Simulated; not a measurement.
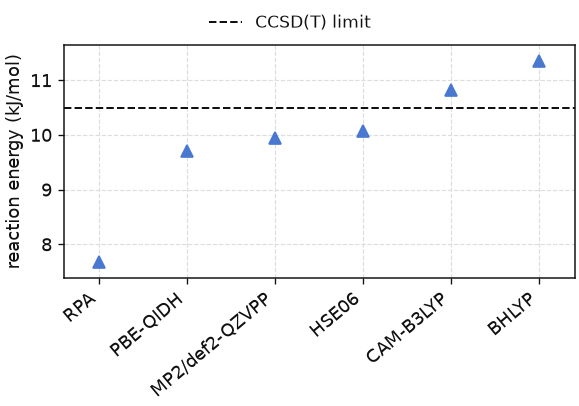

Electronic reaction energy of CH₃AlF₂S (C[S][Al]([F])[F]) + CH₆SeSn (C[Se][SnH3]) → CH₃AlF₂Se (C[Se][Al]([F])[F]) + CH₆SSn (C[S][SnH3]) (SMILES in brackets) at several levels (functionals in def2-TZVPP unless a basis is named), isolated molecules at PBE0-D4 triple-zeta geometries, minima by their frequencies, no zero-point or thermal terms. The line is frozen-core CCSD(T) at the basis limit (MP2 extrapolated from triple and quadruple zeta, plus CCSD(T) less MP2 in a smaller set). RPA and PBE-QIDH hold a correlation term that converges slowly with the basis, so part of the distance to the limit is basis error. No dispersion term is added to PBE-QIDH. The distance of MP2/def2-QZVPP to the limit includes basis error. Core potentials past Kr.

**Which level comes closest to the line (CCSD(T) limit), and which misses most?**

Closest CAM-B3LYP (10.8 kJ/mol), against 10.5 kJ/mol; farthest RPA (7.7 kJ/mol).

**Give the values.**

| level | kJ/mol | less CCSD(T) limit |
| --- | --- | --- |
| RPA | 7.7 | −2.8 |
| PBE-QIDH | 9.7 | −0.8 |
| MP2/def2-QZVPP | 9.9 | −0.6 |
| HSE06 | 10.1 | −0.4 |
| CAM-B3LYP | 10.8 | 0.3 |
| BHLYP | 11.3 | 0.9 |
| CCSD(T) limit | 10.5 | 0.0 |

Note: no scalar relativity up to krypton; outer-core shells are correlated without core-valence functions, which makes the correlated values less sure; spin-orbit coupling is left out, and with Sn it can shift these values; one conformer of each flexible molecule.
